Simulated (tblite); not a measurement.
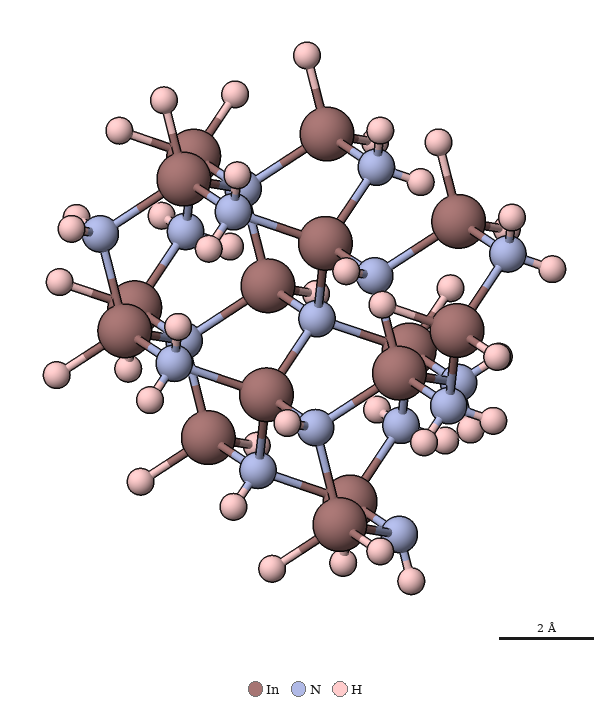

*The input geometry (ball-and-stick view, seen at a tilt). Sticks mark near contacts.*

Bond lengths as drawn: H–In 1.74 to 1.76 Å, H–N 1.03 to 1.05 Å and In–N 2.15 to 2.16 Å.

# In15N16H41: geometry relaxation (part 1 of 4)

System: In15N16H41.
Method: GFN2-xTB geometry optimisation, gas phase (tblite 0.8.0).

Input file:
```
{"job": {"kind": "relax", "xc": "GFN2-xTB", "basis": "xTB"}, "charge": 0, "multiplicity": 1}
In    -1.744000     0.556100    -5.291700
In    -3.512800    -0.456000    -2.421800
In    -1.743700     0.555600     0.461300
In    -3.510300    -0.454200     3.329300
In    -3.510600    -2.492900     0.463700
In    -1.752200     2.590500    -2.417500
In     1.772600     0.559600    -5.293400
In     3.536600    -0.455900    -2.413400
In     0.014500    -0.460700    -2.415300
In     1.769700     0.557100     6.212300
In     1.770400     0.556700     0.458200
In     3.530700    -0.460600     3.335500
In     0.008400    -0.457900     3.340500
In     0.014000    -2.492300     0.457600
In     1.770300     2.596100    -2.414700
N     -1.750800     0.558500    -3.127400
N      0.012200    -0.456700    -6.008000
N     -3.510700    -0.462000    -0.259500
N     -1.749500     0.559700     2.619200
N     -1.746100     2.591900    -0.255800
N      0.009500    -0.454800    -0.257000
N     -3.510500    -2.490200     2.616500
N     -1.745500    -3.503600    -0.251900
N      0.007600     3.603200    -3.135200
N      1.773000     0.560500    -3.132800
N      3.527100    -0.459500    -0.256000
N      3.533900    -0.456300     5.491200
N      0.011200    -0.458000     5.493100
N      1.773100     0.558300     2.614700
N      1.773600     2.591400    -0.255100
N      0.015400    -2.491100     2.615600
H      4.380400     0.033000     0.088300
H      3.532200    -1.439000     0.086200
H      0.013900    -1.440400     5.842200
H     -0.836200     0.033500     5.835200
H     -1.748400    -4.486500     0.085200
H     -1.749700    -3.508100    -1.302600
H      0.012700     4.590600    -2.789700
H      0.012900     3.603600    -4.173800
H      0.856200    -2.978500     2.964500
H     -0.837500    -2.984200     2.967100
H     -2.592200     3.075700     0.091800
H     -0.894800     3.082300     0.084500
H      2.624200     3.080800     0.086300
H      0.919600     3.083000     0.090500
H      0.009900    -0.457000    -7.052300
H      0.014200    -1.439000    -5.662900
H      3.532900    -1.436500     5.840800
H      4.383900     0.032100     5.838700
H     -4.356900    -2.981200     2.965300
H     -1.749800     1.531200     2.966400
H     -4.352200     0.033000     0.087800
H      1.772100     1.538100     2.963400
H      4.958700     0.364800    -3.001300
H      1.773200     2.207000     5.628800
H     -4.939000    -3.313600    -0.122500
H     -3.171200    -0.272700    -5.875400
H     -1.746200     2.215500    -5.874200
H      1.772600     0.557200     7.964700
H      3.200500     3.418000    -2.999300
H      1.436900    -3.315700    -0.121600
H     -4.934600     0.366100    -3.000200
H      3.534900    -2.107800    -2.997500
H     -3.178000     3.419500    -2.997200
H     -4.932800     0.369700     2.754100
H      3.196500    -0.265200    -5.872200
H      4.964500     0.369500     2.750900
H      0.014300    -2.110200    -2.992400
H     -3.513600    -0.463900     5.080500
H      3.530500    -2.111900     2.758000
H      1.771500     2.203900    -5.870200
H     -3.511400    -2.112200    -2.995700
```

The first line tells a small driver script what to run in tblite; the rest is the geometry in Å.

Machine: 8 CPU threads, shared host.

Launched with:
```bash
OMP_NUM_THREADS=8 python <driver script> task.json out
```

Log:
```
step      E/eV     max force
  0   -2338.88535    2.183
  1   -2339.62527    1.661
  2   -2340.48975    1.042
  3   -2340.68720    0.603
  4   -2340.80201    0.478
  5   -2340.89196    0.395
  6   -2340.99638    0.416
  7   -2341.06900    0.314
  8   -2341.12500    0.332
  9   -2341.17785    0.304
 10   -2341.24244    0.368
 11   -2341.29647    0.386
 12   -2341.33943    0.415
 13   -2341.38138    0.343
 14   -2341.42077    0.342
 15   -2341.45715    0.314
 16   -2341.49035    0.341
 17   -2341.51611    0.357
 18   -2341.53764    0.230
 19   -2341.55432    0.197
 20   -2341.56654    0.221
 21   -2341.57996    0.237
 22   -2341.59559    0.230
 23   -2341.61060    0.194
 24   -2341.62290    0.190
 25   -2341.63319    0.181
 26   -2341.64368    0.186
 27   -2341.65530    0.174
 28   -2341.66683    0.247
 29   -2341.67789    0.241
 30   -2341.68871    0.150
 31   -2341.69899    0.179
 32   -2341.70833    0.174
 33   -2341.71709    0.197
 34   -2341.72654    0.165
 35   -2341.73670    0.163
 36   -2341.74593    0.156
 37   -2341.75345    0.170
 38   -2341.75990    0.150
 39   -2341.76542    0.116
 40   -2341.77034    0.113
 41   -2341.77483    0.138
 42   -2341.77876    0.114
 43   -2341.78225    0.090
 44   -2341.78527    0.073
 45   -2341.78784    0.107
 46   -2341.79018    0.109
 47   -2341.79255    0.076
 48   -2341.79491    0.070
 49   -2341.79690    0.086
 50   -2341.79868    0.096
 51   -2341.80062    0.078
 52   -2341.80267    0.078
 53   -2341.80449    0.072
 54   -2341.80599    0.073
 55   -2341.80734    0.061
 56   -2341.80873    0.062
 57   -2341.81035    0.076
 58   -2341.81209    0.092
 59   -2341.81371    0.080
 60   -2341.81515    0.053
 61   -2341.81647    0.055
 62   -2341.81782    0.065
 63   -2341.81931    0.067
 64   -2341.82093    0.059
 65   -2341.82261    0.060
 66   -2341.82429    0.066
 67   -2341.82597    0.087
 68   -2341.82772    0.073
 69   -2341.82972    0.074
 70   -2341.83192    0.084
 71   -2341.83418    0.087
 72   -2341.83633    0.081
 73   -2341.83824    0.071
 74   -2341.83991    0.080
 75   -2341.84157    0.070
 76   -2341.84320    0.080
 77   -2341.84478    0.066
 78   -2341.84638    0.077
 79   -2341.84824    0.108
 80   -2341.85047    0.105
 81   -2341.85318    0.108
 82   -2341.85629    0.094
 83   -2341.86022    0.128
 84   -2341.86581    0.198
 85   -2341.87453    0.238
 86   -2341.88593    0.309
 87   -2341.89963    0.377
 88   -2341.91849    0.320
 89   -2341.95235    0.663
 90   -2341.97914    0.527
 91   -2342.02001    0.383
 92   -2342.06999    0.402
 93   -2342.09007    0.459
 94   -2342.11635    0.374
 95   -2342.14047    0.404
 96   -2342.17488    0.181
 97   -2342.19121    0.298
 98   -2342.20915    0.258
 99   -2342.22818    0.208
100   -2342.24196    0.360
101   -2342.25625    0.191
102   -2342.26895    0.151
103   -2342.27810    0.136
104   -2342.28577    0.112
105   -2342.29253    0.146
106   -2342.29800    0.121
107   -2342.30298    0.102
108   -2342.30754    0.098
109   -2342.31177    0.125
110   -2342.31567    0.126
111   -2342.31936    0.107
112   -2342.32294    0.099
113   -2342.32620    0.132
114   -2342.32911    0.136
115   -2342.33201    0.105
116   -2342.33482    0.081
117   -2342.33713    0.065
118   -2342.33886    0.106
119   -2342.34022    0.057
120   -2342.34152    0.057
121   -2342.34286    0.069
122   -2342.34400    0.083
123   -2342.34501    0.081
124   -2342.34615    0.061
125   -2342.34748    0.079
126   -2342.34884    0.078
127   -2342.35002    0.077
128   -2342.35104    0.048
129   -2342.35208    0.060
130   -2342.35321    0.068
131   -2342.35427    0.071
132   -2342.35515    0.049
133   -2342.35588    0.036
134   -2342.35655    0.044
135   -2342.35721    0.055
136   -2342.35787    0.049
137   -2342.35852    0.041
138   -2342.35918    0.053
139   -2342.35988    0.047
140   -2342.36059    0.050
141   -2342.36125    0.035
142   -2342.36185    0.039
143   -2342.36236    0.043
144   -2342.36281    0.031
145   -2342.36320    0.027
146   -2342.36356    0.032
147   -2342.36390    0.036
148   -2342.36426    0.030
149   -2342.36462    0.032
150   -2342.36499    0.037
151   -2342.36536    0.055
152   -2342.36572    0.045
153   -2342.36608    0.029
154   -2342.36641    0.031
155   -2342.36671    0.041
156   -2342.36701    0.049
157   -2342.36731    0.035
158   -2342.36759    0.025
159   -2342.36784    0.023
160   -2342.36806    0.033
161   -2342.36828    0.027
162   -2342.36849    0.027
163   -2342.36867    0.027
164   -2342.36885    0.029
165   -2342.36904    0.032
166   -2342.36927    0.027
167   -2342.36949    0.024
168   -2342.36967    0.019
```

Timing: the GFN2-xTB geometry optimisation behind this (72 atoms in its input) needed 46 s of wall time on 8 threads of Intel Xeon 6975P-C, with a peak memory of 0.14 GiB. The machine was shared with other jobs.
